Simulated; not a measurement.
# Calculations on CH₁₀Si₂

## 1. Relaxation

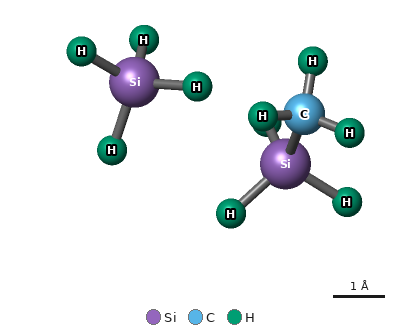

This is the input geometry for a relaxation of CH$_{10}$Si$_{2}$. The picture is a ball-and-stick view, seen from a free direction.

The run was meant to prepare an end point of a later path (reaction) calculation, from a guessed geometry; whether the relaxed structure still is that end point isn't judged here.

Theory: RKS PBE0/def2-SVP.

The input:
```yaml
crystal:
  periodic: [false, false, false]
  atoms:
    - { symbol: Si, position_ang: [0.234788, -0.070117, 0.218988] }
    - { symbol: C, position_ang: [0.539063, -0.107655, 2.07023] }
    - { symbol: H, position_ang: [-0.202468, -0.725319, 2.591263] }
    - { symbol: H, position_ang: [1.537917, -0.51732, 2.303752] }
    - { symbol: H, position_ang: [0.489133, 0.908168, 2.488434] }
    - { symbol: H, position_ang: [1.554692, -0.204751, -0.480489] }
    - { symbol: H, position_ang: [-0.385149, 1.202628, -0.259355] }
    - { symbol: H, position_ang: [-0.626781, -1.207835, -0.214196] }
    - { symbol: Si, position_ang: [-3.020408, 0.588168, 1.086466] }
    - { symbol: H, position_ang: [-3.2394, -0.333038, -0.068144] }
    - { symbol: H, position_ang: [-4.104507, 0.363828, 2.098294] }
    - { symbol: H, position_ang: [-3.087807, 1.999865, 0.607105] }
    - { symbol: H, position_ang: [-1.714073, 0.324277, 1.712654] }
basis:
  gaussian: { orbitals: def2-SVP }
hamiltonian:
  xc: pbe0
relax:
  f_tol: 0.03
  max_steps: 50
output:
  orbitals: {}
```

Command:
```bash
dft run input.yaml --threads 2 --pin off --max-ram 3072MiB --backend cpu --events-out ev --progress --plain --runs-dir out
```

Predict the outcome.

The energy falls by 0.282 eV in 11 geometry steps. The largest force component goes from 0.72 to 0.024 eV/Å. The forces were under the threshold at step 6 (counted from 0), but the run went on from there. The largest moves after the best rigid fit, 1.04 Å, are those of H11 and H13. Largest moves by element: H 1.04 Å, Si 0.58 Å, C 0.48 Å. Near-neighbour distances that change, for instance: Si1–Si9 3.433 → 4.253 Å, Si9–H13 1.473 → 1.495 Å, Si9–H11 1.500 → 1.494 Å, C2–H3 1.097 → 1.101 Å. Among the angles between lasting bonds that change: C2–Si1–H7 113.6° → 110.8°, C2–Si1–H6 108.4° → 110.8°. Among other motions, groups turn about Si1–C2 by about 40°.

History of the run:

| step | E − E(0), eV | largest force component, eV/Å |
| --- | --- | --- |
| 0 | 0.0000 | 0.7233 |
| 1 | -0.1411 | 0.1283 |
| 2 | -0.1956 | 0.0932 |
| 3 | -0.2232 | 0.1848 |
| 4 | -0.2459 | 0.3248 |
| 5 | -0.2732 | 0.0647 |
| 6 | -0.2777 | 0.0266 |
| 7 | -0.2794 | 0.0973 |
| 8 | -0.2804 | 0.0425 |
| 9 | -0.2809 | 0.0031 |
| 10 | -0.2814 | 0.0233 |
| 11 | -0.2817 | 0.0239 |

The structure at the end:

```xyz
13

Si    0.5013   -0.1205    0.2414
C     1.0213   -0.1352    2.0480
H     0.1494   -0.2836    2.7043
H     1.7377   -0.9480    2.2432
H     1.4986    0.8166    2.3261
H     1.6850    0.0812   -0.6520
H    -0.4700    0.9879   -0.0221
H    -0.1555   -1.4111   -0.1354
Si   -3.5972    0.6480    1.0780
H    -3.4734   -0.2477   -0.1092
H    -4.9945    0.5851    1.6025
H    -3.2757    2.0521    0.6860
H    -2.6521    0.1960    2.1442
```

After the run, drawn alike:

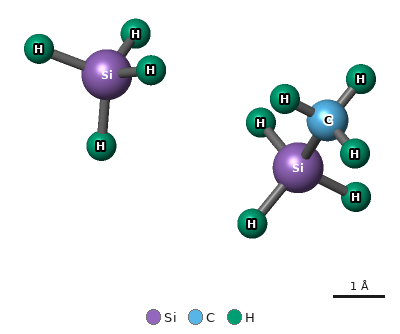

## 2. Relaxation

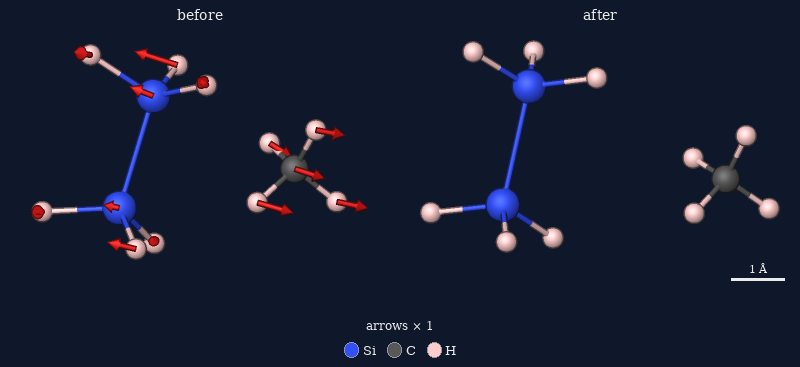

The structure of CH10Si2 before (left) and after (right) a relaxation, at one scale. The red arrows give the displacements, at their true length.

The picture is a ball-and-stick view, seen face on.

The run was meant to prepare an end point of a later path (reaction) calculation, from a guessed geometry; whether the relaxed structure still is that end point isn't judged here.

Computed with an electronic-structure code, RKS PBE0/def2-SVP. Settings: no spin polarisation; force threshold 0.03 eV/Å; at most 50 steps.

**Summarise the run.**

After 11 accepted moves (14 points after the start) the energy has fallen by 0.254 eV. The largest force component goes from 1.3 to 0.0016 eV/Å. The line search rejected the trial steps at points 3, 10, 13 of the run, counted from 0. The forces were under the threshold at step 4 (counted from 0), but the run went on from there. The largest move after the best rigid fit is that of an H atom, 0.89 Å. By element the largest moves are H 0.89 Å, C 0.63 Å, Si 0.50 Å. Near-neighbour distances that change, for instance: Si–Si 2.259 → 2.347 Å, C–H 1.104 → 1.098 Å, H–Si 1.501 → 1.496 Å. Bond angles that change, for instance: H–Si–Si 113.7° → 110.5°, H–Si–Si 107.4° → 109.9°, H–Si–H 106.3° → 108.7°. Among other motions, groups turn about Si–Si by about 30°.

Limits of the set-up: the start holds two separate molecules, 2.3 Å apart at their closest, whose relative position is a soft coordinate and is computed without a dispersion correction.

## 3. Path

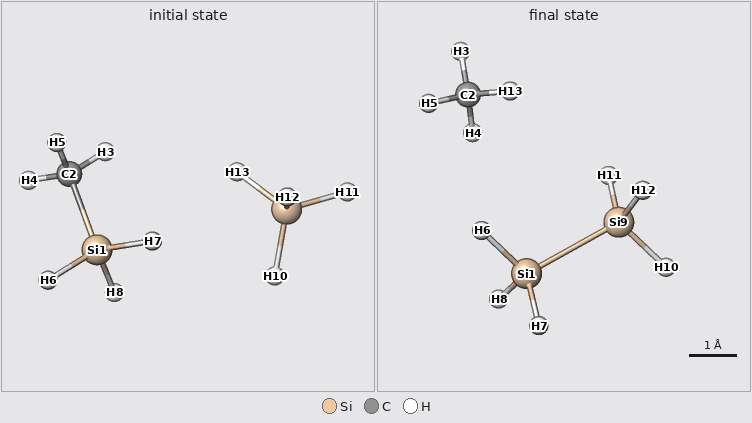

The two relaxed end points of a path for CH₁₀Si₂, made up at the start of CH6Si and SiH$_{4}$. Style: ball-and-stick. Shown at a tilt.

Method: RKS PBE0/def2-SVP.

Settings: 7 movable images; climbing image; force threshold 0.05 eV/Å; iteration limit 60.

Start:
```xyz
13

Si    0.4971   -0.1276    0.2369
C     1.0244   -0.1360    2.0414
H     0.1548   -0.2795    2.7019
H     1.7396   -0.9498    2.2372
H     1.5052    0.8158    2.3136
H     1.6777    0.0674   -0.6622
H    -0.4725    0.9821   -0.0274
H    -0.1643   -1.4182   -0.1318
Si   -3.5960    0.6546    1.0868
H    -3.4793   -0.2463   -0.0972
H    -4.9914    0.5975    1.6171
H    -3.2726    2.0563    0.6876
H    -2.6477    0.2047    2.1511
```

End:
```xyz
13

Si   -0.7585    0.1170   -0.8237
C     0.4219    0.0024    3.2208
H     0.4949   -0.2719    4.2816
H     0.1249   -0.8784    2.6358
H     1.3958    0.3653    2.8669
H     0.3779    0.7541   -0.0907
H    -0.8541    0.7294   -2.1849
H    -0.4756   -1.3439   -0.9751
Si   -2.7716    0.4350    0.3407
H    -3.9223   -0.0477   -0.4838
H    -2.7567   -0.3213    1.6302
H    -2.9715    1.8873    0.6377
H    -0.3300    0.7937    3.0995
```

Question: Predict the minimum-energy path and its barrier.

Answer: Forward barrier 324.0 kJ/mol, backward barrier 339.7 kJ/mol, with image 4 at the top; the reaction energy is −15.6 kJ/mol. Breaking: Si1–C2 (1.88 → 2.19 at the top → 4.21 Å), Si9–H13 (1.49 → 2.04 at the top → 3.70 Å). Forming: C2–H13 (3.69 → 1.35 at the top → 1.10 Å), Si1–Si9 (4.25 → 2.71 at the top → 2.35 Å). The band converged in 35 iterations. The largest component of the band force went from 18 to 0.037 eV/Å. The climbing image converged on the top of the path. Its vibrational analysis gives one imaginary mode (1456i cm⁻¹), as a transition state must have.

Energies of the converged images:

```tsv
image	path (Å)	E (kJ/mol)
0	0.00	0.0
1	1.00	0.6
2	2.01	11.6
3	3.01	74.6
4	4.01	324.0
5	5.46	58.3
6	6.92	-12.2
7	8.37	-15.8
8	9.83	-15.6
```

The geometry at the top of the path:

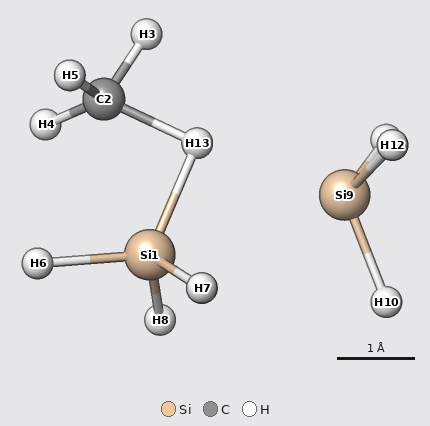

Limits of the set-up: the start holds two separate molecules, 2.9 Å apart at their closest, whose relative position is a soft coordinate and is computed without a dispersion correction.

Cost: 6.6 min on 2 threads of Arm Neoverse V2, on a shared host, peak memory 0.23 GiB.
